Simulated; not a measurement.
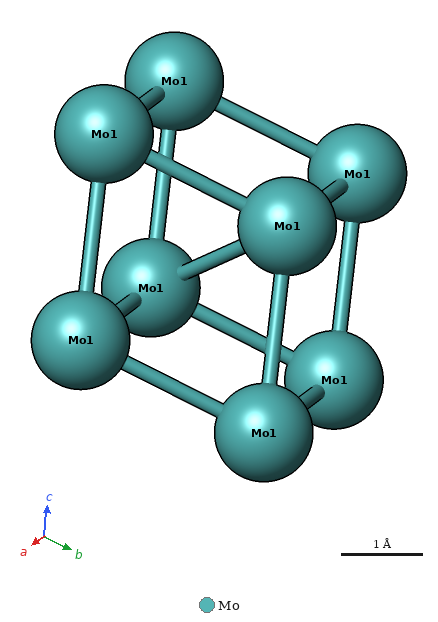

**Figure 1.** The structure (ball-and-stick view of the cell of the calculation, seen slightly off an axis; atoms are numbered from 1 in the order of the input). An atom can appear more than once, as a periodic image. Near neighbours in the periodic cell (some may lie outside the picture): Mo has 8 Mo at 2.58 Å.

Single-point calculation of Mo

The run: single-point calculation of Mo (Im-3m, 1 atom in the cell). Method and program: DFT, LDA, plane waves, PAW, no spin polarisation.

Figures and captions count atoms from 1; the log counts them from 0 in places.

## The program's output
```
Engine: dft, aarch64-unknown-linux-gnu
Pseudopotentials: kind: paw
Pseudopotential: Mo, paw, valence charge 14, recommended cutoff 420 eV (normal), Mo.paw
Functional definition: SPW92
  exchange = slater_x
  correlation = pw_c
Crystal: 1 atoms, lattice volume = 13.260 Å³
Basis set: ecut = 420 eV, 249 PW (Γ)
Bands: 11, of which v1, the nominal top of the filled ones, is band 7 counted from 1 (6 counted from 0)
Symmetry: 48 space group operations
Space group: Im-3m (ITA 229), of the structure as read, at distance tolerance 2.4e-5 Å
k-points: 165 of 4913
Non-local potential: Mo, projectors of the file, l = 0: 3, l = 1: 2, l = 2: 2, l = 3: 1
PAW form: soft (Blöchl's): semilocal exchange-correlation on the pseudo side does not see the compensation charge
PAW frozen core: Mo, regenerated for the run's functional, and the local potential with it (the file was generated under x = pbe(κ = 0.804, μ = 0.2195149727645171), c = pbe(β = 0.06672455060314922))
PAW one-centre angular grid: Mo, 590 points (default); XC on 64 Gauss nodes
Initial density: superposition of atomic densities (neutral atoms: chi_scale 0, normalization atom), corrected by the library's trained network
Initial wavefunctions: pseudopotential atomic-orbital guess
Functional: x = slater, c = lda
SCF iter   1: F=—  HF=-4842.622381 eV  |F-HF|=—  |Δ(HF+E_count)|=         —  Δρ=9.61e-3  dr2=2.63e-3  ethr=1.77e-3  ⟨swp⟩=5.0  Hψ=10756  notcnv=0
preconditioner: auto → none  [metal: Δε(μ)=0.008 eV  Ē_g=9.779 eV  σ=0.080 eV  W_gap=0.03  n_scr=0 (ndim 8)  ℏωp=25.0 eV  f_vac=0.000  D(μ)=0.62/eV (n_scr^D=0)]
SCF iter   2: F=—  HF=-4842.622017 eV  |F-HF|=—  |Δ(HF+E_count)|=   3.65e-4  Δρ=4.63e-3  dr2=5.81e-4  ethr=1.88e-5  ⟨swp⟩=1.6  Hψ=3276  notcnv=0
SCF iter   3: F=—  HF=-4842.621938 eV  |F-HF|=—  |Δ(HF+E_count)|=   7.86e-5  Δρ=4.56e-4  dr2=1.97e-5  ethr=4.15e-6  ⟨swp⟩=2.0  Hψ=2723  notcnv=0
SCF iter   4: F=—  HF=-4842.621929 eV  |F-HF|=—  |Δ(HF+E_count)|=   9.21e-6  Δρ=1.06e-4  dr2=5.39e-7  ethr=1.40e-7  ⟨swp⟩=2.0  Hψ=2692  notcnv=0
SCF iter   5: F=—  HF=-4842.621929 eV  |F-HF|=—  |Δ(HF+E_count)|=   3.13e-8  Δρ=4.68e-5  dr2=1.13e-7  ethr=3.85e-9  ⟨swp⟩=2.0  Hψ=2973  notcnv=0
SCF iter   6: F=-4842.621929 eV  HF=-4842.621929 eV  |F-HF|=5.53e-9  |Δ(HF+E_count)|=   4.99e-8  Δρ=1.24e-5  dr2=7.20e-9  ethr=7.14e-10  ⟨swp⟩=7.0  Hψ=8826  notcnv=0
SCF 1 converged in 6 iterations: F = -4842.621929 eV  dr2 = 7.20e-9
  greatest PAW one-centre occupation: 0.999 electrons in one spin orbital (limit 2), on the Mo atom at site 0 (counted from 0), in its partial waves of l = 0
```

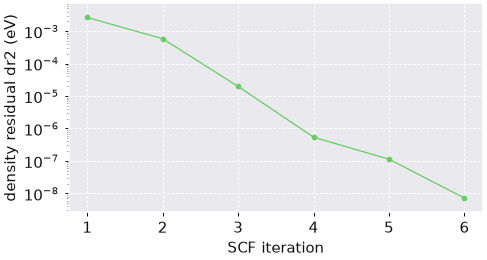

**Figure 2.** Convergence of the self-consistent field: density residual dr2 against the SCF iteration. The residual falls at every step.

```
NSCF: frozen V_eff on 57 k-points
SCF converged after 6 iterations
Free energy (F): -4842.621929 eV
Harris-Foulkes:  -4842.621929 eV  (|F-HF|=5.53e-9)
Internal energy: -4842.608541 eV  (E = F + TS)
E sigma→0 (E₀):  -4842.615235 eV
Entropy (-TS):   -0.013388 eV (-13.388 meV/atom)
Fermi energy:    25.275980 eV
--- Per-component energies (eV) ---
  E_band       = -0.265250
  E_kinetic    = 449.751638
  E_local      = -670.483281  (includes V_loc(G=0)·N_el)
  E_nonlocal   = 149.248702
  E_hartree    = 226.216463
  E_xc         = -185.259690
  E_vxc        = -232.386677  (∫ρ·V_xc dr)
  E_paw        = -3090.430688  (= ΣΔE_a)
  E_vpaw       = -148.826729  (= ΣTr[D̂ρ^β])
  E_aug_tail   = 0.000028  (compensation charges beyond the density's cutoff)
  E_ewald      = -1722.124530
  E_core_change = 0.472816  (= ΣΔE_core)
  E_smearing   = -0.013388  (= −TS)
  E_closure    = 0.000000  (closes the sum)
  Σ components = -4842.621929   (vs F -4842.621929, Δ=0.00e0)
--- Forces (eV/Å), atoms counted from 1 ---
  atom   1  Mo     0.00000000    -0.00000000     0.00000000
  max |Σ_I F_I| component: 1.73e-31 eV/Å
--- Stress (GPa, compression-positive) ---
       48.267263      -0.000000       0.000000
        0.000000      48.267263       0.000000
       -0.000000      -0.000000      48.267263
  P = ⅓ Tr σ = 48.2673 GPa (482.673 kbar)
--- Band table (eV; the first three rows and the last of 165) ---
  k-point 0: bands = ["-36.0964", "-8.9029", "-8.9029", "-8.9029", "17.4712", "23.4216", "23.4216", "23.4216", "27.0840", "27.0840", "40.0233"]
  k-point 1: bands = ["-36.0799", "-8.9895", "-8.9287", "-8.9039", "17.6579", "23.3094", "23.4037", "23.6021", "26.9054", "27.0840", "40.1781"]
  k-point 2: bands = ["-36.0324", "-9.2339", "-9.0020", "-8.9068", "18.1754", "23.0028", "23.3266", "24.1349", "26.5435", "27.0948", "40.5627"]
  k-point 164: bands = ["-35.2480", "-10.4737", "-10.4573", "-10.4573", "18.3530", "18.3975", "29.8817", "29.8817", "30.0971", "35.3746", "35.9918"]
--- Löwdin populations: 1 site ---
  site symbol       q [e]
     0     Mo     13.9369
  spilling = 0.004504 (of n_electrons = 14.000000)
```

## File populations.tsv
```
# site	symbol	l	j	q
# orbitals = lowdin
# n_electrons = 14.000000
# spilling = 0.004504
0	Mo	0_4S	-	1.925276
0	Mo	0_5S	-	0.687705
0	Mo	1_4P	-	5.975815
0	Mo	2_4D	-	5.348149
```

## File rho_z.tsv
```
# z_ang	rho[e/angstrom^3]
# format = dft-planar-average/11
# lattice	-1.491053555	1.491053555	1.491053555
# lattice	1.491053555	-1.491053555	1.491053555
# lattice	1.491053555	1.491053555	-1.491053555
# sites	1
# site	42	0.000000000	0.000000000	0.000000000
0.000000	1.804831e0
0.143477	1.760820e0
0.286953	1.627034e0
0.430430	1.409804e0
0.573907	1.140289e0
0.717383	8.709414e-1
0.860860	6.510495e-1
1.004337	5.050704e-1
1.147814	4.303848e-1
1.291290	4.090736e-1
1.434767	4.303848e-1
1.578244	5.050704e-1
1.721720	6.510495e-1
1.865197	8.709414e-1
2.008674	1.140289e0
2.152150	1.409804e0
2.295627	1.627034e0
2.439104	1.760820e0
```

The run was set up as follows.

## The input
```yaml
crystal:
  lattice:
    - [-1.4910535553, 1.4910535553, 1.4910535553]
    - [1.4910535553, -1.4910535553, 1.4910535553]
    - [1.4910535553, 1.4910535553, -1.4910535553]
  atoms:
    - { symbol: Mo, position: [0.0, 0.0, 0.0] }
kpoints:
  mp_grid: { grid: [17, 17, 17] }
  band_path:
    path:
      - [0.0, 0.0, 0.0]
      - [0.5, -0.5, 0.5]
      - [0.0, 0.0, 0.5]
      - [0.0, 0.0, 0.0]
      - [0.25, 0.25, 0.25]
      - [0.5, -0.5, 0.5]
      - [0.25, 0.25, 0.25]
      - [0.0, 0.0, 0.5]
    npoints: 8
scf:
  occupations: { method: fermi_dirac, width: 0.08 }
  algorithm: density_mixing
hamiltonian:
  xc: lda
  pseudopotentials: { kind: paw }
output:
  forces: true
  stress: true
  eigenvalues: true
  populations: true
  write_density: true
  write_potential: true
  elf: true
  volumetric_format: npy
accuracy: low
```

Launch command:
```bash
dft run input.yaml --threads 1 --pin off --max-ram 2048MiB --backend cpu --events-out ev --progress --plain --runs-dir out
```

## Summary

- outcome: converged
- space group (tolerance 0.01 Å): Im-3m (229)
- electrons treated: 14
- free energy: −4842.6219 eV
- Fermi energy: 25.276 eV
- pressure: 48.27 GPa
- largest force (length of the vector): under 0.001 eV/Å
- hardware: 1 thread of Arm Neoverse V2, 24 GiB of memory available, shared host
- wall time: 1.9 s
- peak memory: 0.27 GiB

Settings chosen away from the usual ones: accuracy = "low", scf.algorithm = "density_mixing". These settings are looser than, or depart from, a standard set-up, so the numbers are not reference values for this system. The input asks for low accuracy.
